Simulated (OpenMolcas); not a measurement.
**C2H3BN (SMILES C[B]C#N) at UBPBE/def-SVP (RICD fitting, PCM chloroform)**

Aim: the energy change on altering one bond length of C2H3BN at UBPBE/def-SVP (RICD fitting, PCM chloroform), from 2 runs. 

The results are computed with OpenMolcas 26.06.

2 further runs of the same task are left out: 2 set aside as unsound or not needed.

**1. Starting point**

The species is C2H3BN (7 atoms), meant as a doublet with charge 0. As SMILES, `C[B]C#N`. The shape is that of a GFN2-xTB optimisation.

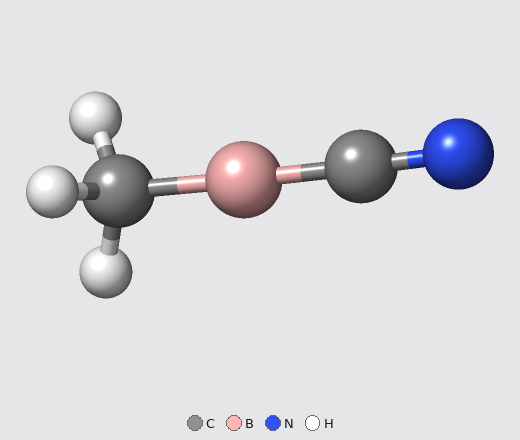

Viewed from a chosen angle; carbon grey, boron pink, nitrogen blue, hydrogen white.

**2. The charge distribution at UBPBE/def-SVP (RICD fitting, PCM chloroform)**

Input file job.input:

```
* C2H3BN Kohn-Sham DFT

&GATEWAY
 Coord
 7
 angstrom
 C       -0.586030       0.794350      -0.372870
 B        0.239850      -0.372890       0.176470
 C        1.040630      -1.436130       0.672840
 N        1.719940      -2.305980       1.084960
 H       -1.140290       0.516960      -1.271650
 H       -1.318110       1.158540       0.350470
 H        0.044000       1.645150      -0.640230
 Basis
 def-SVP
 Group
 NoSym
 RICD
 aCD
 RF-Input
 PCM-Model
 Solvent=chloroform
 End of RF-Input

&SEWARD

&SCF
 UHF
 Spin
 2
 KSDFT
 BPBE
 PrOrbitals
 1 1
```

The run is started by

```bash
$ export MOLCAS_MEM=1860
$ pymolcas job.input > job.log
```

Standard output:

```text
--- Start Module: gateway ---
[...]
--- Stop Module: gateway /rc=_RC_ALL_IS_WELL_ ---
--- Start Module: seward ---
[...]
      Basis functions           71
--- Stop Module: seward /rc=_RC_ALL_IS_WELL_ ---
--- Start Module: scf ---
[...]
       Convergence after  25 Iterations
[...]
::    Total KS-DFT energy                            -157.3373415403
[...]
      Total spin, S                                     0.5029999258
[...]
      Total electronic charge=   27.000000
      Total            charge=   -0.000000
[...]
      Dipole Moment (debye):
      Origin of the operator (angstrom)=    0.5717   -0.7831    0.3682
                   X= -2.7881E+00               Y=  3.7590E+00               Z= -1.8143E+00           Total=  5.0195E+00
      Quadrupole Moment (debye*angstrom):
[...]
--- Stop Module: scf /rc=_RC_ALL_IS_WELL_ ---
[...]
```

Wall time 14 s (1 thread of Arm Neoverse V2, shared host).

Atomic charges (e):

```tsv
atom	Mulliken
C1	-0.079
B2	-0.150
C3	+0.005
N4	-0.070
H5	+0.097
H6	+0.090
H7	+0.106
```

**3. The distorted shape**

Input file job.inp:

```
&GATEWAY
Coord
7
angstrom
C       -0.403022       0.703308      -0.553693
B        0.422858      -0.463932      -0.004353
C        1.223638      -1.527172       0.492017
N        1.902948      -2.397022       0.904137
H       -0.957282       0.425918      -1.452473
H       -1.318110       1.158540       0.350470
H        0.227008       1.554108      -0.821053
Basis=def-SVP
Group=NoSym
RICD
aCD
RF-Input
PCM-Model
Solvent=chloroform
End of RF-Input
&SEWARD
&SCF
UHF
Spin=2
KSDFT=BPBE
PrOrbitals=1 1
```

The run is started by

```bash
$ export MOLCAS_MEM=1860
$ pymolcas job.inp > job.log
```

Standard output:

```text
--- Start Module: gateway ---
[...]
--- Stop Module: gateway /rc=_RC_ALL_IS_WELL_ ---
--- Start Module: seward ---
[...]
      Basis functions           71
--- Stop Module: seward /rc=_RC_ALL_IS_WELL_ ---
--- Start Module: scf ---
[...]
       Convergence after  21 Iterations
[...]
::    Total KS-DFT energy                            -157.3155015939
[...]
      Total spin, S                                     0.5031755534
[...]
      Total electronic charge=   27.000000
      Total            charge=   -0.000000
[...]
      Dipole Moment (debye):
      Origin of the operator (angstrom)=    0.7511   -0.8724    0.1909
                   X= -2.6091E+00               Y=  3.5437E+00               Z= -1.8213E+00           Total=  4.7626E+00
      Quadrupole Moment (debye*angstrom):
[...]
--- Stop Module: scf /rc=_RC_ALL_IS_WELL_ ---
[...]
```

Wall time 12 s (1 thread of Arm Neoverse V2, shared host).

Atomic charges (e):

```tsv
atom	Mulliken
C1	-0.135
B2	-0.130
C3	+0.005
N4	-0.066
H5	+0.113
H6	+0.100
H7	+0.114
```

**4. Results**

Level: UBPBE/def-SVP (RICD fitting, PCM chloroform).

| quantity | value |
| --- | --- |
| first shape: total energy | -157.33734 Eh |
| first shape: dipole moment | 5.02 D |
| first shape: HOMO energy (highest over α and β) | -4.18 eV |
| first shape: LUMO energy (lowest over α and β) | -3.76 eV |
| first shape: ⟨S²⟩ | 0.756 |
| distorted shape: total energy | -157.31550 Eh |
| distorted shape: dipole moment | 4.76 D |
| distorted shape: HOMO energy (highest over α and β) | -4.23 eV |
| distorted shape: LUMO energy (lowest over α and β) | -3.79 eV |
| distorted shape: ⟨S²⟩ | 0.756 |
| energy change with the C1–H6 bond stretched from 1.092 to 1.365 Å | 0.594 eV |

With the C1–H6 bond stretched from 1.092 to 1.365 Å the energy rises by 0.59 eV (13.7 kcal/mol). The first shape isn't relaxed at this level, so the change isn't measured from a minimum. Mulliken charges (first shape) run from -0.15 on B2 to +0.11 on H7; they depend strongly on the basis. Mulliken charges (distorted shape) run from -0.14 on C1 to +0.11 on H7.
